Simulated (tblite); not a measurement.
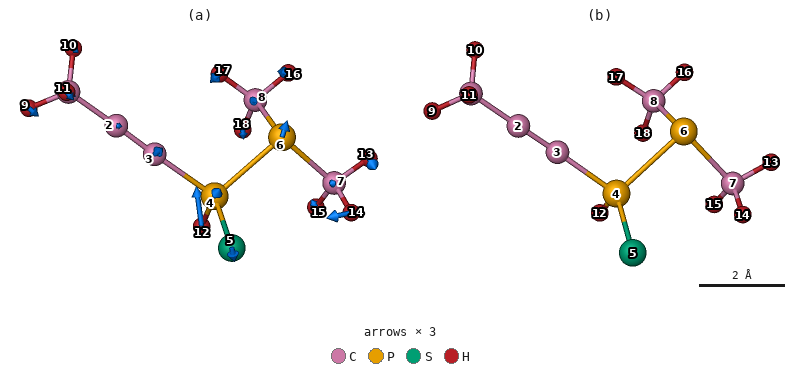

The structure of C5H10P2S before (left) and after (right) a relaxation, at one scale. The blue arrows give the displacements, 3 times their true length.

The picture is a ball-and-stick view, seen at a tilt.

Computed with GFN2-xTB geometry optimisation, gas phase (tblite 0.8.0). 

> What changed between the two?

The atom that moves furthest after the best rigid fit is an H atom (0.32 Å). By element the largest moves are H 0.32 Å, P 0.14 Å, S 0.13 Å, C 0.11 Å. Some distances before and after: C–P 1.829 → 1.759 Å, P–P 2.145 → 2.206 Å, C–C 1.471 → 1.441 Å, C–P 1.825 → 1.849 Å. Among the angles between lasting bonds that change: C–P–H 111.2° → 99.0°, C–P–S 106.5° → 115.0°, C–C–P 178.3° → 170.6°. The energy falls by 7.66 kcal/mol in 82 geometry steps.
